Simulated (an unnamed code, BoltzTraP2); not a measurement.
# Carriers in NaMgBr3 (invented, perovskite type)

Wanted: the gap, valleys, effective masses and constant-relaxation-time transport of NaMgBr3 (invented, perovskite type).

Method: DFT PBE, scalar-relativistic, plane waves, PAW, in the unnamed code.

## Step 1: The structure

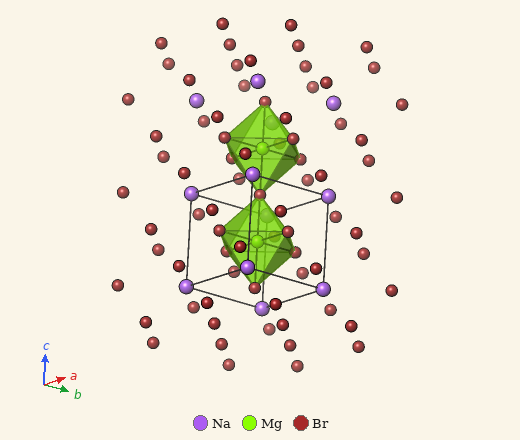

The starting structure, seen from a free direction (sodium purple, magnesium green, bromine red). 1×1×2 cells are drawn. Some periodic images of atoms are drawn too.

## Step 2: A first look on a coarse mesh

A coarse mesh with broad smearing shows cheaply whether there is a gap and how far the cell is from rest. The later settings follow from it.

File input.yaml:

```yaml
crystal:
  lattice:
    - [5.36, 0.0, 0.0]
    - [0.0, 5.36, 0.0]
    - [0.0, 0.0, 5.36]
  atoms:
    - { symbol: Na, position: [0.0, 0.0, 0.0] }
    - { symbol: Mg, position: [0.5, 0.5, 0.5] }
    - { symbol: Br, position: [0.5, 0.5, 0.0] }
    - { symbol: Br, position: [0.5, 0.0, 0.5] }
    - { symbol: Br, position: [0.0, 0.5, 0.5] }
kpoints:
  mp_grid: { grid: [4, 4, 4] }
hamiltonian:
  xc: pbe
scf:
  occupations: { method: gaussian, width: 0.1 }
output:
  forces: true
  stress: true
  eigenvalues: true
```

On the command line:

```
dft run input.yaml --threads 4 --pin off --max-ram 9216MiB --backend cpu --events-out ev --progress --plain --runs-dir out
```

Numbers of over 12 decimals in the logs are rounded to 6 here.

Output:

```text
Engine: dft, aarch64-unknown-linux-gnu
Pseudopotentials: kind: paw
Pseudopotential: Na, paw, valence charge 9, recommended cutoff 420 eV (normal), Na.paw
Pseudopotential: Mg, paw, valence charge 10, recommended cutoff 420 eV (normal), Mg.paw
Pseudopotential: Br, paw, valence charge 7, recommended cutoff 420 eV (normal), Br.paw
Functional definition: PBE
  parameter kappa = 0.804
  parameter beta = 0.066725
  exchange = pbe_x(kappa = kappa, mu = beta*pi^2/3)
  correlation = pbe_c(beta = beta)
Crystal: 5 atoms, lattice volume = 153.991 Å³
Basis set: ecut = 420 eV, 2969 PW (Γ), exchange–correlation on 72×72×72 points (8 copies of the dense FFT grid, shifted against one another)
Bands: 25, of which v1, the nominal top of the filled ones, is band 20 counted from 1 (19 counted from 0)
Symmetry: 48 space group operations
Space group: Pm-3m (ITA 221), of the structure as read, at distance tolerance 5.4e-5 Å
k-points: 10 of 64
Non-local potential: Na, projectors of the file, l = 0: 3, l = 1: 2, l = 2: 1
Non-local potential: Mg, projectors of the file, l = 0: 3, l = 1: 2, l = 2: 1
Non-local potential: Br, projectors of the file, l = 0: 2, l = 1: 2, l = 2: 2
PAW form: soft (Blöchl's): semilocal exchange-correlation on the pseudo side does not see the compensation charge
PAW one-centre angular grid: Na, 110 points (default); XC on 64 Gauss nodes
PAW one-centre angular grid: Mg, 110 points (default); XC on 64 Gauss nodes
PAW one-centre angular grid: Br, 110 points (default); XC on 64 Gauss nodes
Initial density: superposition of atomic densities (neutral atoms: chi_scale 0, normalization atom), corrected by the library's trained network
Initial wavefunctions: pseudopotential atomic-orbital guess
Functional: x = pbe(κ = 0.804, μ = 0.219515), c = pbe(β = 0.066725)
SCF iter   1: F=—  HF=-11766.617600 eV  |F-HF|=—  |Δ(HF+E_count)|=         —  Δρ=5.62e-4  dr2=1.14e-3  ethr=1.77e-3  ⟨swp⟩=8.8  Hψ=1304  notcnv=0
preconditioner: auto → Resta (q_TF=auto, 2.179 Å⁻¹)  ε∞=2.9  [insulator: Δε(μ)=2.655 eV  Ē_g=10.571 eV  σ=0.100 eV  W_gap=1.00  n_scr=26 (ndim 8)  ℏωp=14.7 eV  f_vac=0.123  D(μ)=0.00/eV (n_scr^D=0)  ε∞_Penn≈2.9]
SCF iter   2: F=—  HF=-11766.617793 eV  |F-HF|=—  |Δ(HF+E_count)|=   1.93e-4  Δρ=2.48e-4  dr2=3.36e-4  ethr=2.85e-6  ⟨swp⟩=3.4  Hψ=585  notcnv=0
SCF iter   3: F=—  HF=-11766.617847 eV  |F-HF|=—  |Δ(HF+E_count)|=   5.36e-5  Δρ=1.26e-4  dr2=5.24e-5  ethr=8.40e-7  ⟨swp⟩=2.0  Hψ=330  notcnv=0
automatic band count: iteration 3 solves 24 bands in place of 25: the levels show a gap, and the empty bands left out lie too high to hold charge; the band table lists the bands solved (type scf.n_extra_bands for more)
SCF iter   4: F=—  HF=-11766.618377 eV  |F-HF|=—  |Δ(HF+E_count)|=   5.30e-4  Δρ=5.03e-5  dr2=9.41e-6  ethr=1.31e-7  ⟨swp⟩=2.8  Hψ=432  notcnv=0
iter 5 did not close the SCF: its close was put off for the readings that it lacked (scf_convergence_deferred on its scf_iter line)
SCF iter   5: F=-11766.618376 eV  HF=-11766.618376 eV  |F-HF|=6.94e-8  |Δ(HF+E_count)|=   8.66e-7  Δρ=9.45e-6  dr2=7.99e-8  ethr=2.35e-8  ⟨swp⟩=2.1  Hψ=354  notcnv=0
SCF iter   6: F=-11766.618376 eV  HF=-11766.618376 eV  |F-HF|=2.16e-10  |Δ(HF+E_count)|=   1.06e-7  Δρ=3.68e-6  dr2=1.23e-8  ethr=2.00e-10  ⟨swp⟩=4.2  Hψ=1171  notcnv=0
SCF 1 converged in 6 iterations: F = -11766.618376 eV  dr2 = 1.23e-8
  greatest PAW one-centre occupation: 1.000 electrons in one spin orbital (limit 2), on the Mg atom at site 1 (counted from 0), in its partial waves of l = 0
SCF converged after 6 iterations
Free energy (F): -11766.618376 eV
Harris-Foulkes:  -11766.618376 eV  (|F-HF|=2.16e-10)
Internal energy: -11766.618376 eV  (E = F + TS)
E sigma→0 (E₀):  -11766.618376 eV
Fermi energy:    3.049361 eV
--- Per-component energies (eV) ---
  E_band       = -684.646935
  E_kinetic    = 597.478328
  E_local      = -4005.660810  (includes V_loc(G=0)·N_el)
  E_nonlocal   = 420.799175
  E_hartree    = 1403.053536
  E_xc         = -862.305621
  E_vxc        = -399.198633  (∫ρ·V_xc dr)
  E_paw        = -7296.069680  (= ΣΔE_a)
  E_vpaw       = -104.174503  (= ΣTr[D̂ρ^β])
  E_aug_tail   = -0.000033  (compensation charges beyond the density's cutoff)
  E_ewald      = -2023.913270
  E_smearing   = -0.000000  (= −TS)
  E_closure    = 0.000000  (closes the sum)
  Σ components = -11766.618376   (vs F -11766.618376, Δ=0.00e0)
--- Forces (eV/Å), atoms counted from 1 ---
  atom   1  Na    -0.00000000    -0.00000000     0.00000000
  atom   2  Mg     0.00000000    -0.00000000    -0.00000000
  atom   3  Br     0.00000000     0.00000000     0.00000000
  atom   4  Br     0.00000000    -0.00000000    -0.00000000
  atom   5  Br     0.00000000     0.00000000    -0.00000000
  max |Σ_I F_I| component: 5.47e-29 eV/Å
--- Stress (GPa, compression-positive) ---
       -0.633873       0.000000       0.000000
        0.000000      -0.633873       0.000000
        0.000000       0.000000      -0.633873
  P = ⅓ Tr σ = -0.6339 GPa (-6.339 kbar)
--- Band table (eV; the first three rows and the last of 10) ---
  k-point 0: bands = [... 16 lower, 0.9635, 1.2128, 1.2128, 1.2128, 4.3715, 4.9480, 8.7948, 8.7948]
  k-point 1: bands = [... 16 lower, 0.7831, 0.8610, 1.1405, 1.1405, 5.3285, 5.5832, 8.4099, 9.0098]
  k-point 2: bands = [... 16 lower, 0.5221, 0.7643, 1.1274, 1.1274, 6.5766, 6.7019, 7.2883, 9.2888]
  k-point 9: bands = [... 16 lower, 0.6446, 1.7217, 1.7217, 1.7217, 5.6290, 7.5306, 7.5306, 7.5306]
```

Elapsed: 0.68 s, on 4 threads of Arm Neoverse V2, shared host; peak memory 0.39 GiB.

Reading the cycles: dr2 is the Hartree energy of the density residual (eV), the measure of convergence; HF is the Harris–Foulkes estimate of the energy, which meets the free energy F at convergence.

A gap read on the k-mesh alone can miss the band edges.

Numbers from this step:

| Property | Result |
| --- | --- |
| free energy | -11766.6184 eV |
| pressure | -0.6339 GPa |
| energy per atom | -2353.3237 eV |
| volume per atom | 30.80 Å³ |
| VBM k | -0.5, -0.5, -0.5 |
| CBM k | 0, 0, 0 |
| gap on the ground-state mesh | 2.650 eV |
| direct gap on the ground-state mesh | 3.159 eV |

The cell starts near rest (-0.6 GPa), and the mesh shows a gap of 2.65 eV.

## Step 3: Relaxation

Band edges move by tens of meV for each per cent of volume, so cell and ions are relaxed before anything is read from the bands.

input.yaml: that of step 2 with these lines changed.

```diff
@@ -16,3 +16,3 @@
 scf:
-  occupations: { method: gaussian, width: 0.1 }
+  occupations: { method: gaussian, width: 0.02 }
 output:
@@ -21 +21,6 @@
   eigenvalues: true
+relax:
+  adjacent_minimum: "off"
+  f_tol: 0.005
+  max_steps: 80
+  cell: { stress_tol: 0.05 }
```

Output:

```text
[...]
Crystal: 5 atoms, lattice volume = 153.991 Å³
Basis set: ecut = 420 eV, 2969 PW (Γ), exchange–correlation on 72×72×72 points (8 copies of the dense FFT grid, shifted against one another)
Bands: 25, of which v1, the nominal top of the filled ones, is band 20 counted from 1 (19 counted from 0)
Symmetry: 48 space group operations
[...]
k-points: 10 of 64
[...]
SCF iter   1: F=—  HF=-11766.617608 eV  |F-HF|=—  |Δ(HF+E_count)|=         —  Δρ=5.63e-4  dr2=1.14e-3  ethr=1.77e-3  ⟨swp⟩=9.8  Hψ=1332  notcnv=0
[...]
SCF iter   6: F=-11766.618376 eV  HF=-11766.618376 eV  |F-HF|=3.64e-11  |Δ(HF+E_count)|=   1.07e-7  Δρ=3.69e-6  dr2=1.25e-8  ethr=2.01e-10  ⟨swp⟩=8.2  Hψ=1261  notcnv=0
SCF 1 converged in 6 iterations: F = -11766.618376 eV  dr2 = 1.25e-8
[...]
relax step   1: F+E_penalty+E_count = -11766.61837614 eV  Δ(F+E_penalty+E_count) = +0.000e0 eV  max|allowed force component| = 6.577e-29 eV/Å  Δτ_max = 0.0000 Å  P = -0.634 GPa  Ω = 153.991 Å³  (6 SCF iters, dr2 threshold 1.00e-7 eV, accepted)
Crystal: 5 atoms, lattice volume = 151.624 Å³
Basis set: ecut = 420 eV, 2945 PW (Γ), exchange–correlation on 72×72×72 points (8 copies of the dense FFT grid, shifted against one another)
[...]
iter 1 solved again at ethr=1.47e-6 eV; its pass at ethr=3.10e-3 eV (dr2=5.90e-4 eV) is discarded
[...]
SCF iter   5: F=-11766.625212 eV  HF=-11766.625212 eV  |F-HF|=2.67e-8  |Δ(HF+E_count)|=   3.10e-7  Δρ=4.89e-6  dr2=4.72e-8  ethr=1.25e-9  ⟨swp⟩=6.6  Hψ=1102  notcnv=0
SCF 2 converged in 5 iterations: F = -11766.625212 eV  dr2 = 4.72e-8
relax step   2: F+E_penalty+E_count = -11766.62521192 eV  Δ(F+E_penalty+E_count) = -6.836e-3 eV  max|allowed force component| = 1.162e-28 eV/Å  Δτ_max = 0.0000 Å  P = -0.268 GPa  Ω = 151.624 Å³  energy of the carried Pulay correction = +1.307e-4 eV  (5 SCF iters, dr2 threshold 5.00e-7 eV, accepted)
Crystal: 5 atoms, lattice volume = 149.930 Å³
[...]
SCF iter   5: F=-11766.626674 eV  HF=-11766.626674 eV  |F-HF|=2.01e-8  |Δ(HF+E_count)|=   1.52e-7  Δρ=3.63e-6  dr2=2.77e-8  ethr=4.50e-10  ⟨swp⟩=6.2  Hψ=1090  notcnv=0
SCF 3 converged in 5 iterations: F = -11766.626674 eV  dr2 = 2.77e-8
relax step   3: F+E_penalty+E_count = -11766.62667382 eV  Δ(F+E_penalty+E_count) = -1.462e-3 eV  max|allowed force component| = 9.614e-29 eV/Å  Δτ_max = 0.0000 Å  P = +0.013 GPa  Ω = 149.930 Å³  energy of the carried Pulay correction = +2.254e-4 eV  (5 SCF iters, dr2 threshold 1.80e-7 eV, accepted)
[...]
SCF iter   1: F=—  HF=-11766.625962 eV  |F-HF|=—  |Δ(HF+E_count)|=         —  Δρ=1.77e-5  dr2=1.24e-7  ethr=5.25e-7  ⟨swp⟩=3.5  Hψ=1994  notcnv=0
eigensolver tolerance schedule: the retry pair's looser diagonalisation over-reported the residual by 1692.10 of it (diagonalisation noise at 0.40 of the residual, at the tolerance the schedule requests for it); recorded, not acted on — ethr = c·dr2/N_el stays at c = 1.0e-1
[...]
SCF iter   2: F=—  HF=-11766.626429 eV  |F-HF|=—  |Δ(HF+E_count)|=   4.67e-4  Δρ=8.03e-6  dr2=4.96e-8  ethr=3.10e-10  ⟨swp⟩=3.0  Hψ=584  notcnv=0
[...]
SCF iter   6: F=-11766.626429 eV  HF=-11766.626429 eV  |F-HF|=3.64e-12  |Δ(HF+E_count)|=  8.00e-11  Δρ=6.44e-8  dr2=8.79e-12  ethr=1.00e-12  ⟨swp⟩=4.4  Hψ=844  notcnv=0
SCF 4 converged in 6 iterations: F = -11766.626429 eV  dr2 = 8.79e-12
relax step   4: F+E_penalty+E_count = -11766.62642875 eV  Δ(F+E_penalty+E_count) = +2.451e-4 eV  max|allowed force component| = 3.566e-29 eV/Å  Δτ_max = 0.0000 Å  P = +0.015 GPa  Ω = 149.930 Å³  stress off target by 1.48e-2 GPa  SCF on the basis re-selected at this cell (its energy is not comparable with the rows above)  (6 SCF iters)
basis re-selected at this cell: Δ(F+E_penalty+E_count) = +2.451e-4 eV, ΔP = +0.002 GPa vs the last step (what re-selecting the basis moved, of the pressure what is left beyond the Pulay correction that the steps carried, after the strain that the cell walked since its last selection, with what the two solves' SCF thresholds leave and, on support functions, any second-order correction that the steps lacked; it is no m [...]
SCF converged after 6 iterations
Free energy (F): -11766.626429 eV
[...]
Internal energy: -11766.626429 eV  (E = F + TS)
E sigma→0 (E₀):  -11766.626429 eV
Fermi energy:    3.321159 eV
[...]
--- Stress (GPa, compression-positive) ---
        0.014813       0.000000       0.000000
       -0.000000       0.014813       0.000000
        0.000000       0.000000       0.014813
  P = ⅓ Tr σ = 0.0148 GPa (0.148 kbar)
--- Band table (eV; the first three rows and the last of 10) ---
  k-point 0: bands = [... 16 lower, 1.1492, 1.4189, 1.4189, 1.4189, 4.6979, 5.1529, 8.9927, 8.9927, ... 1 higher]
  k-point 1: bands = [... 16 lower, 0.9589, 1.0394, 1.3411, 1.3411, 5.6267, 5.8518, 8.6440, 9.1975, ... 1 higher]
  k-point 2: bands = [... 16 lower, 0.6833, 0.9362, 1.3263, 1.3263, 6.9374, 6.9784, 7.5100, 9.4812, ... 1 higher]
  k-point 9: bands = [... 16 lower, 0.8412, 1.9442, 1.9442, 1.9442, 5.8299, 7.8008, 7.8008, 7.8008, ... 1 higher]
--- Relaxed structure (3 steps of the walk, 3 accepted, 1 SCFs on fresh bases) ---
  F+E_penalty+E_count = -11766.62642875 eV   max|allowed force component| = 3.566e-29 eV/Å   (the final SCF, on the basis selected at the relaxed cell)
  cell:  # Å, volume = 149.9304 Å³
    - [5.312471, 0, 0]
    - [0, 5.312471, 0]
    - [0, 0, 5.312471]
  atoms:
    - { symbol: Na, position: [0, 0, 0] }
    - { symbol: Mg, position: [0.500000, 0.500000, 0.500000] }
    - { symbol: Br, position: [0.500000, 0.500000, 0] }
    - { symbol: Br, position: [0.500000, 0, 0.500000] }
    - { symbol: Br, position: [0, 0.500000, 0.500000] }
```

It took 2.8 s on 4 threads; peak memory 0.41 GiB.

Step by step:

| step | energy less that of the first step (eV) | largest force component (eV/Å) | pressure (GPa) | volume (Å³) |
| --- | --- | --- | --- | --- |
| 1 | 0.0000 | 0.0000 | -0.63 | 153.99 |
| 2 | -0.0068 | 0.0000 | -0.27 | 151.62 |
| 3 | -0.0083 | 0.0000 | 0.01 | 149.93 |
| 4* | -0.0081 | 0.0000 | 0.01 | 149.93 |

Relaxation steps marked * repeat the geometry before them on a plane-wave basis chosen anew for their cell, so energy and pressure can jump there.

The run keeps the 48 symmetry operations that it works with, so distortions that break them were not tested.

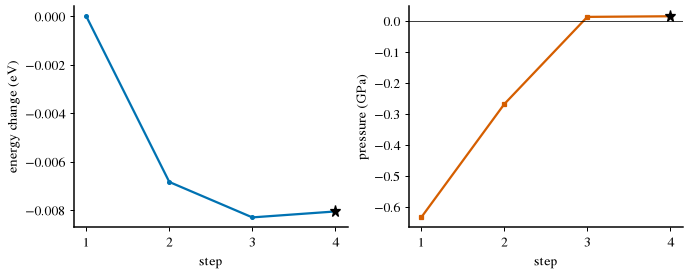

Energy and pressure along the relaxation. Stars mark steps on a basis chosen anew.

| conventional cell, symmetrised | before | after | change |
| --- | --- | --- | --- |
| a (Å) | 5.360 | 5.312 | -0.9 % |
| b (Å) | 5.360 | 5.312 | -0.9 % |
| c (Å) | 5.360 | 5.312 | -0.9 % |
| volume (Å³/atom) | 30.80 | 29.99 | -2.6 % |

This step gave:

* free energy: -11766.6264 eV
* pressure: 0.01481 GPa
* energy per atom: -2353.3253 eV
* volume per atom: 29.99 Å³
* gap on the ground-state mesh: 2.754 eV
* direct gap on the ground-state mesh: 3.279 eV

The relaxation ends with a pressure of 0.01 GPa.

## Step 4: Tighter thresholds

The runs that follow take small differences, which need a base closer to rest than an ordinary relaxation gives.

File input.yaml:

```yaml
crystal:
  lattice:
    - [5.3124712926, 0.0, 0.0]
    - [0.0, 5.3124712926, 0.0]
    - [0.0, 0.0, 5.3124712926]
  atoms:
    - { symbol: Na, position: [0.0, 0.0, 0.0] }
    - { symbol: Mg, position: [0.5, 0.5, 0.5] }
    - { symbol: Br, position: [0.5, 0.5, 0.0] }
    - { symbol: Br, position: [0.5, 0.0, 0.5] }
    - { symbol: Br, position: [0.0, 0.5, 0.5] }
kpoints:
  mp_grid: { grid: [4, 4, 4] }
hamiltonian:
  xc: pbe
scf:
  occupations: { method: fixed }
output:
  forces: true
  stress: true
  eigenvalues: true
relax:
  adjacent_minimum: "off"
  f_tol: 0.001
  max_steps: 60
  cell: { stress_tol: 0.01 }
```

Output:

```text
[...]
Crystal: 5 atoms, lattice volume = 149.930 Å³
Basis set: ecut = 420 eV, 2945 PW (Γ), exchange–correlation on 72×72×72 points (8 copies of the dense FFT grid, shifted against one another)
Bands: 25, of which v1, the nominal top of the filled ones, is band 20 counted from 1 (19 counted from 0)
Symmetry: 48 space group operations
[...]
k-points: 10 of 64
[...]
--- Relaxed structure (2 steps of the walk, 2 accepted, 1 SCFs on fresh bases) ---
[...]
cell:  # Å, volume = 149.9839 Å³
    - [5.313103, 0, 0.0]
    - [0.0, 5.313103, 0]
    - [0.0, 0, 5.313103]
  atoms:
    - { symbol: Na, position: [0, 0, 0] }
    - { symbol: Mg, position: [0.5, 0.5, 0.5] }
    - { symbol: Br, position: [0.5, 0.5, 0] }
    - { symbol: Br, position: [0.5, 0, 0.5] }
    - { symbol: Br, position: [0, 0.5, 0.5] }
[key lines of the parts left out:]
SCF converged after 9 iterations
Free energy (F): -11766.626440 eV
Fermi energy:    1.941227 eV
P = ⅓ Tr σ = 0.0055 GPa (0.055 kbar)
```

Elapsed: 2.2 s, on 4 threads; peak memory 0.41 GiB; 7.6 s of CPU time.

Little changed from the start: no atom moved by 0.005 Å and no cell edge by 0.1 %.

This step gave:

```yaml
pressure: 0.005509 GPa
volume_per_atom: 30.00 Å³
gap_on_the_ground_state_mesh: 2.752 eV
direct_gap_on_the_ground_state_mesh: 3.277 eV
```

## Step 5: Band mesh and path

A mesh of 10×10×10 points at fixed density shows where the extrema lie and feeds the interpolation.

File input.yaml:

```yaml
crystal:
  lattice:
    - [5.313102694, 0.0, 0.0]
    - [0.0, 5.313102694, 0.0]
    - [0.0, 0.0, 5.313102694]
  atoms:
    - { symbol: Na, position: [0.0, 0.0, 0.0] }
    - { symbol: Mg, position: [0.5, 0.5, 0.5] }
    - { symbol: Br, position: [0.5, 0.5, 0.0] }
    - { symbol: Br, position: [0.5, 0.0, 0.5] }
    - { symbol: Br, position: [0.0, 0.5, 0.5] }
kpoints:
  mp_grid: { grid: [4, 4, 4] }
  band_path:
    path:
      - [[0.0, 0.0, 0.0], [0.0, 0.5, 0.0], [0.5, 0.5, 0.0], [0.0, 0.0, 0.0], [0.5, 0.5, 0.5], [0.0, 0.5, 0.0]]
      - [[0.5, 0.5, 0.5], [0.5, 0.5, 0.0]]
    npoints: 8
hamiltonian:
  xc: pbe
scf:
  occupations: { method: gaussian, width: 0.01 }
  n_extra_bands: 11
output:
  eigenvalues: true
  boltztrap: { nscf_kmesh: [10, 10, 10] }
checkpoint:
  read: start.run
  write: ck
  compress: false
  write_wavefunctions: false
  write_every: 100000
```

Output:

```text
Warning: checkpoint.read: basis.xc_grid differs: saved 2, current 1 (points along each axis for each point of the dense box; where the key is left out runs that use forces, runs that use the stress, dielectric runs by a finite field, finite-displacement phonons, runs of phonons.displacement_patterns under a GGA or a meta-GGA, phonons by method: dfpt, dielectric runs by the response, runs on support functions, runs on [...]
[...]
Crystal: 5 atoms, lattice volume = 149.984 Å³
Basis set: ecut = 420 eV, 2945 PW (Γ)
Bands: 31, of which v1, the nominal top of the filled ones, is band 20 counted from 1 (19 counted from 0)
Symmetry: 48 space group operations
[...]
k-points: 10 of 64
[...]
SCF iter   3: F=-11766.626201 eV  HF=-11766.626201 eV  |F-HF|=3.24e-10  |Δ(HF+E_count)|=   1.32e-8  Δρ=5.35e-7  dr2=5.43e-10  ethr=3.49e-11  ⟨swp⟩=1.0  Hψ=817  notcnv=0
SCF 1 converged in 3 iterations: F = -11766.626201 eV  dr2 = 5.43e-10
[...]
NSCF: frozen V_eff on 50 k-points
[...]
SCF converged after 3 iterations
Free energy (F): -11766.626201 eV
[...]
Internal energy: -11766.626201 eV  (E = F + TS)
E sigma→0 (E₀):  -11766.626201 eV
Fermi energy:    3.317024 eV
[...]
--- Band table (eV; the first three rows and the last of 10) ---
  k-point 0: bands = [... 16 lower, 1.1466, 1.4160, 1.4160, 1.4160, 4.6928, 5.1502, 8.9902, 8.9902, ... 7 higher]
  k-point 1: bands = [... 16 lower, 0.9565, 1.0370, 1.3383, 1.3383, 5.6224, 5.8479, 8.6412, 9.1949, ... 7 higher]
  k-point 2: bands = [... 16 lower, 0.6811, 0.9338, 1.3236, 1.3236, 6.9319, 6.9746, 7.5073, 9.4786, ... 7 higher]
  k-point 9: bands = [... 16 lower, 0.8385, 1.9412, 1.9412, 1.9412, 5.8271, 7.7969, 7.7969, 7.7969, ... 7 higher]
```

The job ended after 4.1 s (4 threads; peak memory 0.41 GiB).

This step gave:

```yaml
free_energy: -11766.6262 eV
energy_per_atom: -2353.3252 eV
```

Electronic bands along the path, in eV, zero at the Fermi level of the run; v1 is the highest filled band, c1 the lowest empty one:

| point | v4 | v3 | v2 | v1 | c1 | c2 | c3 | c4 |
| --- | --- | --- | --- | --- | --- | --- | --- | --- |
| Γ | -2.17 | -1.90 | -1.90 | -1.90 | 1.38 | 1.83 | 5.67 | 5.67 |
| X | -2.64 | -2.38 | -1.99 | -1.99 | 3.62 | 3.66 | 4.19 | 6.16 |
| M | -2.60 | -2.60 | -2.49 | -1.39 | 3.87 | 5.41 | 5.41 | 5.52 |
| Γ | -2.17 | -1.90 | -1.90 | -1.90 | 1.38 | 1.83 | 5.67 | 5.67 |
| R | -2.48 | -1.38 | -1.38 | -1.38 | 2.51 | 4.48 | 4.48 | 4.48 |
| X | -2.64 | -2.38 | -1.99 | -1.99 | 3.62 | 3.66 | 4.19 | 6.16 |
| jump to R | -2.48 | -1.38 | -1.38 | -1.38 | 2.51 | 4.48 | 4.48 | 4.48 |
| M | -2.60 | -2.60 | -2.49 | -1.39 | 3.87 | 5.41 | 5.41 | 5.52 |

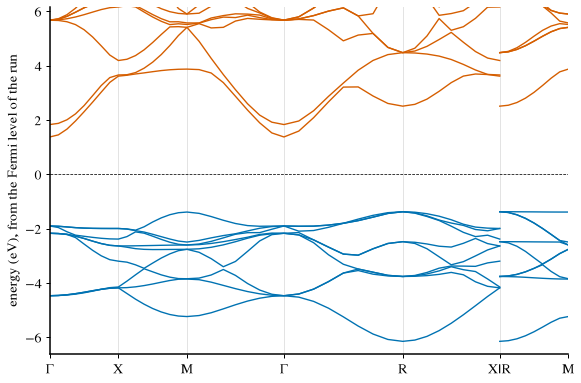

Electronic bands along the path; lines of filled and empty bands in two colours.

The path shows an indirect gap of 2.75 eV (valence top at R, conduction bottom at Γ). The least direct gap is 3.28 eV.

[end of part 1 of 2]

[Launcher and loader lines and one remark on files are left out of these logs.]

[Logs are printed without paths, hosts, clocks, repeated set-up lines and the standing remarks that a program may print on its own settings, such as how far it seeks lower states.]

[Hosts, paths, dates, database ids (printed as entryN), source tags and the programs' standing remarks are cut or masked in the printed files.]
